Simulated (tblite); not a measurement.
# Run report: C5H9NSi, geometry relaxation (part 1 of 2)

System: C5H9NSi, SMILES N#CCC1C[SiH2]C1.
Method: GFN2-xTB geometry optimisation, gas phase (tblite 0.8.0).

It belongs to a series of runs on one base structure; here: H on C replaced by CH2CN.

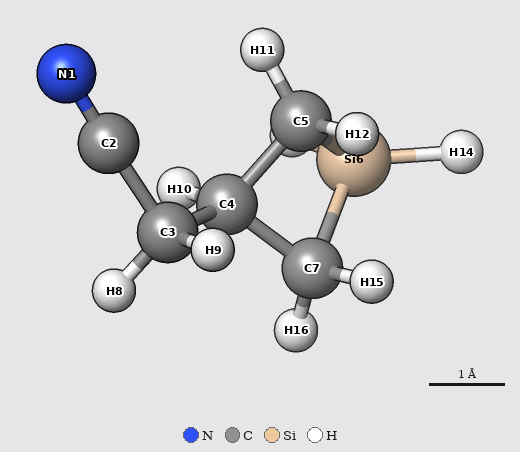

Fig. 1: The starting structure (ball-and-stick view, seen at a tilt; atoms are numbered from 1 in the order of the input). Bond lengths as drawn: C–C 1.48 to 1.52 Å, C–H 1.10 to 1.12 Å, C–N 1.14 Å, C–Si 1.85 to 1.89 Å and H–Si 1.44 to 1.47 Å.

The input:
```
{"job": {"kind": "relax", "xc": "GFN2-xTB", "basis": "xTB"}, "charge": 0, "multiplicity": 1}
N     -2.787600     2.020400     0.476400
C     -2.323300     1.024900     0.169500
C     -1.685100    -0.280300    -0.178700
C     -0.243000    -0.010800    -0.375500
C      0.517400     0.521700     0.823300
Si     2.058100     0.140200    -0.127800
C      0.715700    -1.158600    -0.384000
H     -2.143700    -0.610700    -1.124100
H     -1.912300    -0.945300     0.689900
H     -0.076900     0.642300    -1.252400
H      0.267100     1.575400     0.987000
H      0.474800    -0.130500     1.733300
H      2.288900     1.030400    -1.239200
H      3.221100    -0.336700     0.624700
H      0.736100    -1.821500     0.513800
H      0.885200    -1.651900    -1.347500
```

The first line tells a small driver script what to run in tblite; the rest is the geometry in Å.

Launched with:
```bash
OMP_NUM_THREADS=1 python <driver script> task.json out
```

Output:
```
step      E/eV     max force
  0    -539.73463    3.375
  1    -540.08631    2.663
  2    -540.11310    7.408
  3    -540.41772    1.445
  4    -540.51736    0.970
  5    -540.59704    0.725
  6    -540.61861    0.476
  7    -540.65239    0.741
  8    -540.67080    0.697
  9    -540.68902    0.403
 10    -540.70407    0.376
 11    -540.72612    0.733
 12    -540.75276    0.923
 13    -540.77751    0.651
 14    -540.79199    0.293
 15    -540.79992    0.288
 16    -540.80918    0.452
 17    -540.82188    0.490
 18    -540.83558    0.346
 19    -540.84899    0.263
 20    -540.86299    0.374
 21    -540.87883    0.468
 22    -540.89500    0.405
 23    -540.90887    0.290
 24    -540.92034    0.302
 25    -540.93228    0.330
 26    -540.94511    0.379
 27    -540.95652    0.350
 28    -540.96548    0.330
 29    -540.97256    0.297
 30    -540.97892    0.201
 31    -540.98481    0.218
 32    -540.98632    0.217
 33    -540.99142    0.161
 34    -540.99334    0.139
 35    -540.99640    0.138
 36    -540.99825    0.178
 37    -541.00103    0.124
 38    -541.00238    0.061
 39    -541.00289    0.071
 40    -541.00321    0.071
 41    -541.00353    0.057
 42    -541.00377    0.037
 43    -541.00399    0.045
 44    -541.00417    0.039
 45    -541.00432    0.031
 46    -541.00443    0.026
 47    -541.00451    0.021
 48    -541.00457    0.018
 49    -541.00462    0.021
 50    -541.00466    0.018
 51    -541.00470    0.018
 52    -541.00476    0.023
 53    -541.00481    0.024
 54    -541.00486    0.020
 55    -541.00489    0.018
 56    -541.00492    0.014
 57    -541.00494    0.013
 58    -541.00497    0.013
 59    -541.00501    0.016
 60    -541.00504    0.017
 61    -541.00509    0.017
 62    -541.00514    0.014
 63    -541.00518    0.013
 64    -541.00522    0.014
 65    -541.00526    0.017
 66    -541.00532    0.019
 67    -541.00538    0.022
 68    -541.00544    0.017
 69    -541.00550    0.018
 70    -541.00556    0.026
 71    -541.00564    0.026
 72    -541.00571    0.020
 73    -541.00576    0.019
 74    -541.00581    0.019
 75    -541.00586    0.025
 76    -541.00593    0.028
 77    -541.00598    0.023
 78    -541.00603    0.017
 79    -541.00607    0.017
 80    -541.00612    0.020
 81    -541.00617    0.022
 82    -541.00620    0.015
 83    -541.00622    0.011
 84    -541.00624    0.011
 85    -541.00625    0.013
 86    -541.00627    0.014
 87    -541.00628    0.010
```

Trajectory as extended XYZ (Å, eV, eV/Å), 30 of the 88 frames kept, from step=0 to step=87:
```
16
Properties=species:S:1:pos:R:3:forces:R:3 step=0 energy=-539.73463
N    -2.7876    2.0204    0.4764   -0.0850   0.2260  -0.0160
C    -2.3233    1.0249    0.1695    0.4650  -1.4380  -0.2760
C    -1.6851   -0.2803   -0.1787   -2.0830   1.2420   0.5790
C    -0.2430   -0.0108   -0.3755    0.5800  -0.6210   0.9960
C     0.5174    0.5217    0.8233   -0.6690   2.6850   1.2730
Si    2.0581    0.1402   -0.1278    1.8590  -0.4200   0.7440
C     0.7157   -1.1586   -0.3840    1.7430  -1.9100  -2.1690
H    -2.1437   -0.6107   -1.1241   -0.0630  -0.2460   0.4370
H    -1.9123   -0.9453    0.6899    0.2510   0.1840  -0.7930
H    -0.0769    0.6423   -1.2524   -0.3120  -0.2760   0.3210
H     0.2671    1.5754    0.9870   -0.0450  -0.1340   0.8610
H     0.4748   -0.1305    1.7333   -0.4880   0.9890  -0.7410
H     2.2889    1.0304   -1.2392    0.1680   0.1110  -0.2080
H     3.2211   -0.3367    0.6247    0.0340   0.1860  -0.1410
H     0.7361   -1.8215    0.5138   -0.5900   0.2430  -1.1980
H     0.8852   -1.6519   -1.3475   -0.7640  -0.8190   0.3290
16
Properties=species:S:1:pos:R:3:forces:R:3 step=3 energy=-540.41772
N    -2.7800    2.0085    0.4674   -0.0330   0.1010  -0.0310
C    -2.3271    1.0013    0.1705   -0.4350   0.5850   0.2030
C    -1.7451   -0.2444   -0.1617    1.1960  -0.7720  -0.2470
C    -0.2177   -0.0382   -0.3328   -0.1940   0.2310  -0.2880
C     0.5165    0.5938    0.8486    0.3970   0.2370  -0.5870
Si    2.1118    0.1277   -0.0938   -0.2400   0.3320  -0.0600
C     0.7892   -1.1961   -0.4409   -0.0640   0.5680  -0.3360
H    -2.1508   -0.6236   -1.1016   -0.1770  -0.1030   0.1040
H    -1.9060   -0.9409    0.6552   -0.2320  -0.2620   0.1000
H    -0.0951    0.6208   -1.2262   -0.1670  -0.3520   0.4440
H     0.2525    1.6115    1.0417   -0.1790   0.4290   0.4880
H     0.4462   -0.0730    1.7022   -0.3080   0.4380   0.3080
H     2.2994    1.0313   -1.2440    0.1600  -0.2240   0.2530
H     3.2432   -0.3331    0.6288    0.7690  -0.1190   0.3600
H     0.7071   -1.8174    0.4463   -0.1370  -0.4560  -0.4180
H     0.8482   -1.7193   -1.3709   -0.3570  -0.6320  -0.2930
16
Properties=species:S:1:pos:R:3:forces:R:3 step=6 energy=-540.61861
N    -2.7846    2.0171    0.4632    0.0680  -0.3160  -0.1280
C    -2.3400    1.0008    0.1765    0.0980   0.0290   0.0520
C    -1.7117   -0.2621   -0.1593   -0.1840   0.0050   0.1840
C    -0.2102   -0.0370   -0.3299    0.0250   0.1300  -0.0860
C     0.5338    0.6376    0.8319   -0.1090   0.0450   0.0930
Si    2.1329    0.1364   -0.0752    0.0970  -0.1970   0.1410
C     0.8066   -1.1837   -0.4841   -0.2560  -0.0720  -0.0420
H    -2.1639   -0.6379   -1.0846    0.0720  -0.0320   0.0830
H    -1.9189   -0.9613    0.6495   -0.0340  -0.1640   0.1210
H    -0.1144    0.5998   -1.2014   -0.0210   0.2820  -0.3830
H     0.2364    1.6531    1.0944    0.0840  -0.1090  -0.1470
H     0.4134   -0.0075    1.7056   -0.0470   0.2850   0.1350
H     2.3199    1.0174   -1.2294    0.2210  -0.0600   0.0980
H     3.3003   -0.3347    0.6509    0.1050   0.1010   0.0060
H     0.6876   -1.8452    0.3775    0.0460  -0.1810  -0.2360
H     0.8050   -1.7840   -1.3970   -0.1650   0.2530   0.1070
16
Properties=species:S:1:pos:R:3:forces:R:3 step=9 energy=-540.68902
N    -2.7870    1.9973    0.4478   -0.0900   0.1780   0.0190
C    -2.3270    0.9856    0.1849   -0.0150  -0.2690   0.0320
C    -1.7106   -0.2772   -0.1363    0.0260  -0.0330  -0.0270
C    -0.2121   -0.0142   -0.3436   -0.0730  -0.0550   0.0860
C     0.5324    0.6550    0.8279    0.0370  -0.0660  -0.0360
Si    2.1458    0.1111   -0.0499   -0.1070  -0.1080  -0.0100
C     0.7820   -1.1765   -0.5019    0.1590   0.0490   0.0820
H    -2.1592   -0.6499   -1.0632    0.0130  -0.0620   0.0360
H    -1.9263   -0.9929    0.6656    0.1800   0.0690  -0.0170
H    -0.1286    0.6265   -1.2369   -0.0850  -0.0770   0.2020
H     0.2426    1.6660    1.0904    0.1090   0.1990  -0.2800
H     0.3896    0.0606    1.7316   -0.0620  -0.0410  -0.0010
H     2.3661    0.9977   -1.2022    0.1770  -0.1110   0.1510
H     3.3435   -0.3204    0.6635   -0.0700   0.0520  -0.0140
H     0.6817   -1.8874    0.3176   -0.1480   0.0210   0.0850
H     0.7597   -1.7724   -1.4066   -0.0500   0.2550  -0.3080
16
Properties=species:S:1:pos:R:3:forces:R:3 step=12 energy=-540.75276
N    -2.7931    1.9777    0.4282    0.2060  -0.5060  -0.0530
C    -2.3303    0.9508    0.2068   -0.5280   0.7470   0.1240
C    -1.7095   -0.2977   -0.1157    0.2090  -0.0830  -0.0530
C    -0.2237   -0.0020   -0.3416    0.2070  -0.1750   0.1460
C     0.5310    0.6624    0.8240   -0.0020   0.2290   0.0320
Si    2.1418    0.0647   -0.0250    0.0960   0.2580   0.0210
C     0.7709   -1.1710   -0.5087   -0.2820  -0.1740  -0.3170
H    -2.1505   -0.6749   -1.0383   -0.1010  -0.1310  -0.0790
H    -1.8957   -1.0141    0.6850    0.1390  -0.0560   0.0920
H    -0.1571    0.6444   -1.2396   -0.0320  -0.2100   0.3750
H     0.2781    1.7043    1.0172    0.1530  -0.0080  -0.1440
H     0.3567    0.1172    1.7574   -0.0700   0.0320  -0.1600
H     2.4494    0.9567   -1.1461    0.0610  -0.0410  -0.0060
H     3.3650   -0.2954    0.6720   -0.0450  -0.1270   0.1320
H     0.6488   -1.9229    0.2779   -0.1620   0.1400  -0.1160
H     0.7106   -1.6912   -1.4649    0.1520   0.1060   0.0040
16
Properties=species:S:1:pos:R:3:forces:R:3 step=15 energy=-540.79992
N    -2.8022    1.9635    0.4226   -0.1460   0.1170   0.1000
C    -2.3548    0.9327    0.2184    0.0920  -0.1990  -0.1080
C    -1.7022   -0.3133   -0.1007   -0.1200   0.0110   0.0830
C    -0.2211   -0.0070   -0.3240   -0.1080   0.0810  -0.0250
C     0.5359    0.6850    0.8208    0.0330  -0.0680  -0.0490
Si    2.1452    0.0481   -0.0016    0.0170   0.0220  -0.0110
C     0.7536   -1.1726   -0.5364    0.0160   0.1350   0.0520
H    -2.1514   -0.7073   -1.0200    0.0330  -0.0510   0.0810
H    -1.8572   -1.0329    0.7048    0.0200  -0.0180   0.0900
H    -0.1818    0.6378   -1.2051    0.0700   0.0900  -0.0810
H     0.3175    1.7419    0.9530    0.0750  -0.0280  -0.0360
H     0.3228    0.1707    1.7600    0.0200   0.1000  -0.0020
H     2.5202    0.9232   -1.1076   -0.0040   0.0550  -0.1370
H     3.3774   -0.2919    0.6953   -0.1230  -0.1920   0.1760
H     0.6039   -1.9380    0.2285   -0.0550  -0.0150  -0.1550
H     0.6866   -1.6309   -1.5195    0.1800  -0.0410   0.0220
16
Properties=species:S:1:pos:R:3:forces:R:3 step=18 energy=-540.83558
N    -2.8283    1.9428    0.4313   -0.1450   0.1110   0.0280
C    -2.3775    0.9154    0.2174    0.0810  -0.2950   0.1000
C    -1.7102   -0.3299   -0.0723    0.0870   0.0230  -0.0270
C    -0.2351    0.0051   -0.3177    0.0100   0.0690  -0.1640
C     0.5440    0.6990    0.8083   -0.0270   0.0160  -0.0280
Si    2.1549    0.0429    0.0133   -0.0360  -0.1820  -0.1170
C     0.7352   -1.1511   -0.5598    0.3400   0.0000   0.0650
H    -2.1475   -0.7491   -0.9873    0.0160  -0.0530   0.1320
H    -1.8218   -1.0534    0.7445   -0.0610   0.1930  -0.0310
H    -0.1902    0.6522   -1.1925   -0.1120   0.1650  -0.1830
H     0.3697    1.7647    0.8898   -0.0300   0.1310   0.0400
H     0.2987    0.2396    1.7630    0.0820   0.0160   0.0990
H     2.5792    0.9039   -1.1022   -0.0590  -0.0700   0.0600
H     3.3590   -0.3344    0.7567   -0.2460  -0.1200   0.0550
H     0.5539   -1.9546    0.1514    0.0410  -0.0490   0.0570
H     0.7084   -1.5840   -1.5552    0.0600   0.0440  -0.0860
16
Properties=species:S:1:pos:R:3:forces:R:3 step=21 energy=-540.87883
N    -2.8737    1.9065    0.4436    0.0810  -0.4520  -0.0780
C    -2.4049    0.8804    0.2359   -0.1560   0.4030   0.1800
C    -1.7046   -0.3442   -0.0439    0.2440   0.0410  -0.0970
C    -0.2425    0.0283   -0.3341    0.2540  -0.0500  -0.0170
C     0.5502    0.7198    0.7897    0.0710   0.1940  -0.0330
Si    2.1597    0.0160    0.0155   -0.0190   0.0540   0.1410
C     0.7466   -1.1302   -0.5826   -0.2460  -0.1510  -0.2250
H    -2.1413   -0.8091   -0.9313   -0.0610  -0.0500  -0.0080
H    -1.7857   -1.0459    0.7927    0.0270   0.1400   0.0180
H    -0.2157    0.6943   -1.2053   -0.1710  -0.0910   0.0250
H     0.4307    1.8000    0.8156   -0.1040   0.0050   0.1090
H     0.2889    0.3204    1.7737    0.0920   0.0470  -0.1690
H     2.6355    0.8712   -1.0908   -0.0490  -0.1490   0.1640
H     3.2867   -0.4119    0.8416   -0.1320  -0.0840  -0.0110
H     0.5054   -1.9727    0.0703    0.1850   0.1130   0.0270
H     0.7570   -1.5139   -1.6017   -0.0170   0.0300  -0.0260
16
Properties=species:S:1:pos:R:3:forces:R:3 step=24 energy=-540.92034
N    -2.9320    1.8523    0.4573   -0.1730   0.0460   0.0820
C    -2.4261    0.8461    0.2650    0.2340  -0.0670  -0.1780
C    -1.6741   -0.3500   -0.0250   -0.1360  -0.0040   0.0940
C    -0.2268    0.0482   -0.3533   -0.2020   0.0390   0.0490
C     0.5686    0.7644    0.7624   -0.0180  -0.0260  -0.0890
Si    2.1596   -0.0111    0.0374   -0.0570   0.0020   0.1010
C     0.7455   -1.1189   -0.6300   -0.0640   0.1710   0.0150
H    -2.1401   -0.8740   -0.8694    0.0930   0.1200  -0.0020
H    -1.7426   -1.0150    0.8403    0.1910   0.0000   0.0820
H    -0.2665    0.7226   -1.2162    0.0360  -0.1300  -0.0310
H     0.4724    1.8484    0.7622   -0.0900  -0.0490  -0.0030
H     0.2906    0.4125    1.7599    0.0570  -0.0280  -0.1880
H     2.6879    0.8157   -1.0541    0.0650  -0.0620   0.0840
H     3.1979   -0.5042    0.9283    0.0280  -0.0840   0.0240
H     0.4816   -1.9789   -0.0115    0.1550   0.0800  -0.0340
H     0.7964   -1.4491   -1.6646   -0.1180  -0.0080  -0.0050
16
Properties=species:S:1:pos:R:3:forces:R:3 step=27 energy=-540.95652
N    -3.0212    1.7722    0.4773   -0.0230   0.0360   0.0140
C    -2.4321    0.8122    0.2810   -0.1990   0.0230   0.0210
C    -1.6540   -0.3659    0.0196    0.0200   0.0250   0.0900
C    -0.2402    0.0776   -0.3672   -0.0430  -0.0330  -0.0820
C     0.5816    0.8168    0.7149   -0.1220  -0.0570  -0.0640
Si    2.1529   -0.0519    0.0842    0.0650  -0.0610  -0.1380
C     0.7238   -1.0801   -0.6892    0.3260   0.0850   0.0950
H    -2.1211   -0.9374   -0.7930    0.0830   0.0920   0.0570
H    -1.6491   -0.9899    0.9189    0.0830   0.0020   0.0010
H    -0.3272    0.7373   -1.2326    0.0160  -0.0140  -0.1110
H     0.5200    1.9021    0.6709   -0.0530  -0.0370  -0.0670
H     0.2895    0.5292    1.7211   -0.0650  -0.1070   0.0550
H     2.7887    0.7283   -0.9794    0.1280  -0.0060   0.0660
H     3.1052   -0.6183    1.0353   -0.0600  -0.0310  -0.0400
H     0.4682   -1.9795   -0.1273    0.0040   0.0650  -0.0780
H     0.8074   -1.3438   -1.7460   -0.1580   0.0180   0.1800
16
Properties=species:S:1:pos:R:3:forces:R:3 step=30 energy=-540.97892
N    -3.0913    1.7180    0.4932    0.0210  -0.0160  -0.0380
C    -2.4598    0.7844    0.2988   -0.1330  -0.0320   0.1470
C    -1.6367   -0.3713    0.0610    0.0570   0.0850  -0.0340
C    -0.2507    0.0965   -0.3865    0.1290   0.0320   0.0000
C     0.5809    0.8464    0.6755    0.1170   0.0100   0.0720
Si    2.1541   -0.0847    0.1063    0.0660   0.1740   0.0350
C     0.7331   -1.0450   -0.7216   -0.1650  -0.0760  -0.0520
H    -2.0967   -0.9740   -0.7295   -0.0070  -0.0190   0.0670
H    -1.5672   -0.9682    0.9775   -0.0260   0.0470  -0.0650
H    -0.3712    0.7455   -1.2586   -0.0070  -0.0430  -0.0180
H     0.5496    1.9327    0.5879   -0.0420  -0.1140  -0.0050
H     0.2815    0.5989    1.6947   -0.0820  -0.0230  -0.0750
H     2.8838    0.6620   -0.9134    0.1660   0.0410   0.0180
H     3.0236   -0.7057    1.1064   -0.0920  -0.0030  -0.0770
H     0.4608   -1.9703   -0.2161   -0.0190   0.0030  -0.0040
H     0.7987   -1.2561   -1.7870    0.0160  -0.0670   0.0290
16
Properties=species:S:1:pos:R:3:forces:R:3 step=33 energy=-540.99142
N    -3.1343    1.6886    0.5010   -0.0470  -0.0420   0.0090
C    -2.4907    0.7599    0.3251    0.1610   0.0000   0.0030
C    -1.6207   -0.3637    0.0823   -0.0500  -0.0100   0.0110
C    -0.2453    0.1101   -0.3982   -0.1050   0.0540   0.0410
C     0.5918    0.8630    0.6561    0.0040  -0.0200  -0.0270
Si    2.1607   -0.0877    0.1179   -0.0690   0.0130  -0.0750
C     0.7337   -1.0286   -0.7431   -0.0600   0.0420   0.0090
H    -2.0820   -0.9968   -0.6827   -0.0080  -0.0140   0.0140
H    -1.5196   -0.9459    1.0035   -0.0190   0.0100   0.0050
H    -0.3980    0.7447   -1.2754    0.0540   0.0240   0.0090
H     0.5610    1.9425    0.5395    0.0110   0.0320   0.0520
H     0.2677    0.6335    1.6711   -0.0230   0.0120  -0.0330
H     2.9591    0.6278   -0.8718    0.1310   0.0470   0.0300
H     2.9592   -0.7609    1.1398   -0.0350   0.0020  -0.0340
H     0.4532   -1.9633   -0.2666   -0.0250  -0.0670   0.0720
H     0.7965   -1.2142   -1.8098    0.0810  -0.0830  -0.0870
16
Properties=species:S:1:pos:R:3:forces:R:3 step=36 energy=-540.99825
N    -3.1607    1.6631    0.5074    0.0500  -0.0900   0.0120
C    -2.4892    0.7521    0.3381   -0.0970   0.1490  -0.0070
C    -1.6154   -0.3622    0.0940    0.0290  -0.0390  -0.0020
C    -0.2521    0.1216   -0.4034    0.0460  -0.0870  -0.0760
C     0.5959    0.8726    0.6423   -0.0870   0.0240  -0.0300
Si    2.1570   -0.0901    0.1155    0.0270  -0.0520  -0.0730
C     0.7252   -1.0190   -0.7565    0.0720  -0.0510  -0.0250
H    -2.0762   -1.0111   -0.6568   -0.0300  -0.0010  -0.0110
H    -1.4987   -0.9313    1.0194    0.0060  -0.0340   0.0520
H    -0.4070    0.7500   -1.2841   -0.0040   0.0440   0.0220
H     0.5692    1.9507    0.5229    0.0280   0.0800   0.0210
H     0.2625    0.6543    1.6547    0.0000  -0.0110   0.0480
H     3.0073    0.6137   -0.8459    0.0400  -0.0010   0.0820
H     2.9160   -0.7914    1.1534   -0.0450   0.0380  -0.0680
H     0.4496   -1.9630   -0.2853   -0.0210   0.0660  -0.0050
H     0.8091   -1.2012   -1.8271   -0.0140  -0.0350   0.0590
16
Properties=species:S:1:pos:R:3:forces:R:3 step=39 energy=-541.00289
N    -3.1840    1.6428    0.5157   -0.0090   0.0330   0.0320
C    -2.4921    0.7484    0.3474    0.0150  -0.0510  -0.0470
C    -1.6080   -0.3614    0.1038   -0.0100  -0.0090  -0.0040
C    -0.2528    0.1237   -0.4145    0.0070   0.0160  -0.0040
C     0.5934    0.8826    0.6278    0.0280  -0.0030   0.0040
Si    2.1552   -0.0934    0.1067   -0.0080   0.0380   0.0330
C     0.7269   -1.0145   -0.7694   -0.0010   0.0100  -0.0080
H    -2.0740   -1.0203   -0.6353   -0.0360  -0.0040  -0.0030
H    -1.4782   -0.9204    1.0355    0.0050  -0.0090   0.0020
H    -0.4166    0.7549   -1.2911   -0.0210   0.0160  -0.0100
H     0.5733    1.9638    0.5126    0.0100  -0.0130  -0.0220
H     0.2570    0.6672    1.6418    0.0360  -0.0050   0.0010
H     3.0577    0.6008   -0.8101    0.0040   0.0110   0.0280
H     2.8770   -0.8120    1.1541    0.0040  -0.0040  -0.0010
H     0.4474   -1.9557   -0.2989   -0.0130   0.0060   0.0180
H     0.8104   -1.1976   -1.8374   -0.0120  -0.0320  -0.0210
16
Properties=species:S:1:pos:R:3:forces:R:3 step=42 energy=-541.00377
N    -3.1844    1.6409    0.5200    0.0130   0.0050   0.0060
C    -2.4926    0.7476    0.3435    0.0060  -0.0290   0.0140
C    -1.6079   -0.3628    0.1031   -0.0070   0.0060  -0.0140
C    -0.2521    0.1241   -0.4167   -0.0340   0.0130   0.0050
C     0.5945    0.8836    0.6265   -0.0150  -0.0090  -0.0100
Si    2.1543   -0.0896    0.1075    0.0080  -0.0290  -0.0090
C     0.7278   -1.0140   -0.7719   -0.0050   0.0200   0.0080
H    -2.0791   -1.0210   -0.6344    0.0030  -0.0060   0.0060
H    -1.4764   -0.9206    1.0365   -0.0070   0.0110  -0.0310
H    -0.4198    0.7572   -1.2917   -0.0050   0.0020  -0.0040
H     0.5746    1.9643    0.5107    0.0020  -0.0030  -0.0150
H     0.2614    0.6663    1.6409    0.0160   0.0040   0.0050
H     3.0638    0.6024   -0.8015    0.0130   0.0290   0.0030
H     2.8737   -0.8130    1.1517    0.0130  -0.0150   0.0230
H     0.4458   -1.9523   -0.2961    0.0050   0.0100   0.0120
H     0.8088   -1.2041   -1.8395   -0.0070  -0.0100   0.0030
```

Cost: the GFN2-xTB geometry optimisation behind this (16 atoms in its input) took 0.86 s (wall time) on one thread of Intel Xeon Platinum 8259CL, with a peak memory of 0.18 GiB. The host was shared with other jobs.
